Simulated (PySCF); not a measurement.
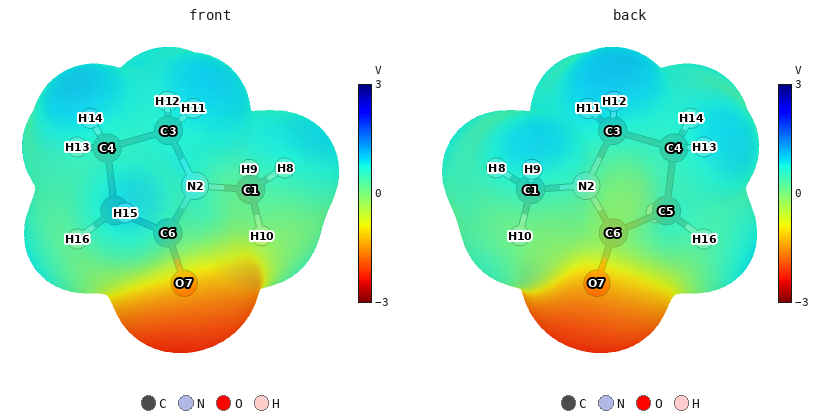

Figure. C$_{5}$H$_{9}$NO (N‐methylpyrrolidin‐2‐one). The molecular electrostatic potential painted on the density surface at 0.002 e/bohr³, seen from the front and from behind; the colour scale runs from red (negative) to blue (positive).

Geometry: PBE0-D3(BJ)/def2-TZVP.

All numbers below come from PySCF 2.14.0, PBE0/pcSseg-2, SCF density, gas phase, non-relativistic.

```xyz
16

C     2.0976   -0.2004    0.2992
N     0.6812   -0.1428    0.0961
C     0.0601    0.8597   -0.7331
C    -1.3989    0.4021   -0.8065
C    -1.5929   -0.4012    0.4736
C    -0.1974   -0.8663    0.8429
O     0.0982   -1.7047    1.6663
H     2.4781    0.7371    0.7203
H     2.6210   -0.3927   -0.6425
H     2.3019   -1.0114    0.9979
H     0.1567    1.8570   -0.2804
H     0.5365    0.8998   -1.7171
H    -1.5328   -0.2442   -1.6764
H    -2.0876    1.2406   -0.9064
H    -1.9582    0.2169    1.2999
H    -2.2674   -1.2513    0.3795
```

Question: Where is the surface potential most negative and most positive?

Answer: The most negative region (about −2.2 V, or −51 kcal/mol for a unit charge) lies over O7, the most positive (about +1.1 V, or +25 kcal/mol for a unit charge) over H12 and H14. O7 is a likely acceptor of a hydrogen bond.

Question: How polar is the molecule by this calculation?

Answer: Its dipole moment is 4.05 D.

The PBE0/pcSseg-2 NMR shielding run behind this (16 atoms in its input) took 65 s (wall time) on one thread of Arm Neoverse V2, with a peak memory of 1.6 GiB. The host was shared with other jobs.
